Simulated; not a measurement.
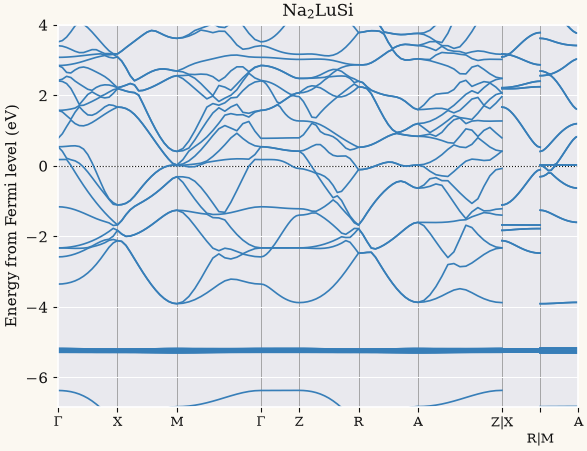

Band structure. Energies are counted from the Fermi level.

### What lattice type does the k path imply?

A primitive tetragonal lattice: the path Γ–X–M–Γ–Z–R–A–Z|X–R|M–A runs through the special points of its Brillouin zone.

Structure: Na₂LuSi, space group P4/nmm (No. 129), 8 atoms in the cell.

DFT PBE, scalar-relativistic, plane waves, PAW, no spin polarisation, 8×8×6 k mesh, 420 eV cutoff.

### Is there a gap at the Fermi level?

A metal: bands cross the Fermi level along this path.

The structure is an invented one, so it need not be a known or stable phase. Spin-orbit coupling is left out, which matters for Lu.

Run time: the PBE single point behind this (8 atoms in its input) needed 3.3 min (wall time) on one thread of Arm Neoverse V2, with a peak memory of 1.3 GiB. The host was shared, and the program was a development build.
